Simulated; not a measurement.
# Neighbours in HfC, shell by shell

HfC (space group F4̄3m, No. 216), with a = 5.044 Å. Cell and atoms were relaxed with PBE.

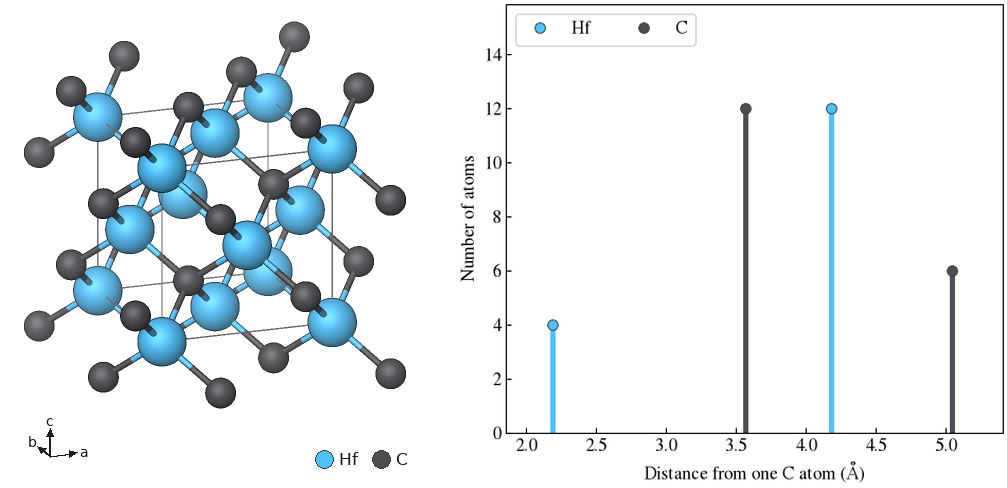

Counting outward from one C, the atoms come in shells: 4 Hf at 2.18 Å, 12 C at 3.57 Å, 12 Hf at 4.18 Å and 6 C at 5.04 Å. These are the distances at which a pair distribution function of the crystal peaks. The nearest other C atoms lie 3.57 Å away, 1.63 times as far as the first shell.

| distance (Å) | element | atoms |
| --- | --- | --- |
| 2.184 | Hf | 4 |
| 3.567 | C | 12 |
| 4.182 | Hf | 12 |
| 5.044 | C | 6 |

The structure was constructed for the calculation and doesn't come from an experiment.

Cost of the run (cell relaxation, PBE, HfC, 2 atoms, k-mesh 12×12×12, cutoff 420 eV): 8.5 s of wall time on 2 threads of Intel Xeon Platinum 8488C (Sapphire Rapids), shared host.
